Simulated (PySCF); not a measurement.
Molecule: C₄H₇ClO₂S, SMILES C/C(Cl)=C/S(C)(=O)=O.

```xyz
15

C      2.5380     2.1301    -2.1125
C      1.0832     2.1614    -2.4302
Cl     0.6433     3.3650    -3.5946
C      0.1728     1.3499    -1.8805
S     -1.5646     1.2733    -2.2588
C     -2.2260     2.8133    -1.6488
O     -2.0890     0.2038    -1.4150
O     -1.7498     1.2494    -3.7043
H      2.7592     1.3559    -1.3661
H      2.8666     3.1084    -1.7293
H      3.1169     1.9253    -3.0265
H      0.4686     0.6013    -1.1417
H     -2.0751     2.8618    -0.5637
H     -1.7490     3.6494    -2.1745
H     -3.2977     2.7687    -1.8884
```

GIAO shifts, PBE0/pcSseg-1 (IEF-PCM benzene), PySCF, at a PBE0-D3(BJ)/def2-SVP geometry (no frequency check), against HCl for ³⁵Cl and TMS for ¹³C computed at the same level (Cl: the usual scale starts at aqueous chloride instead). fully decoupled, line heights follow the number of nuclei, widths are arbitrary (no quadrupolar broadening); values of one conformer, averaged over methyl-type rotors and exact or near symmetry; other conformers aren't averaged in.

Which ³⁵Cl signals does it give?

1 signal.


```csv
δ (ppm),nuclei,atoms
294.2,1,Cl3
```

How many ¹³C lines appear, and where?

4 signals.


| δ (ppm) | nuclei | atoms |
| --- | --- | --- |
| 160.9 | 1 | C2 |
| 138.9 | 1 | C4 |
| 46.2 | 1 | C6 |
| 29.7 | 1 | C1 |

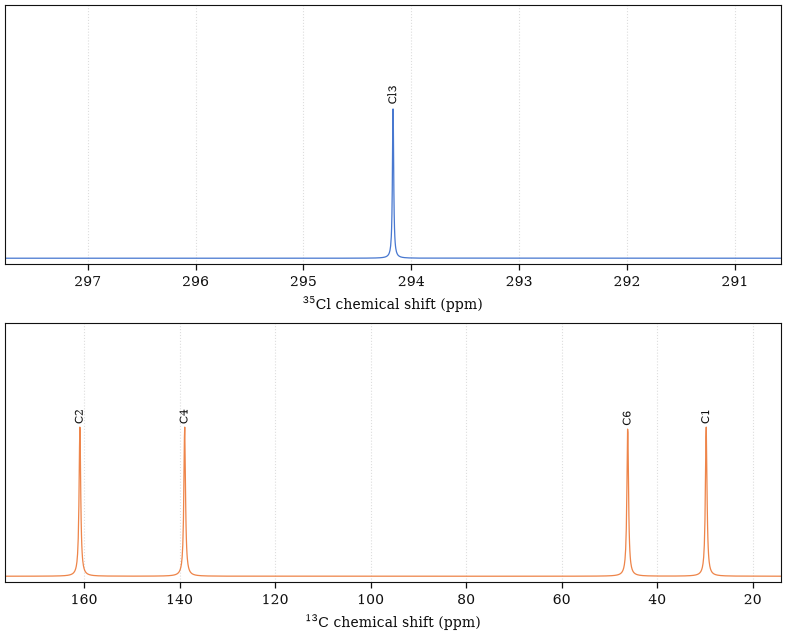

Time and hardware: the PBE0/pcSseg-1 NMR shielding run behind this (15 atoms in its input) took 21 s on one thread (processor not recorded).
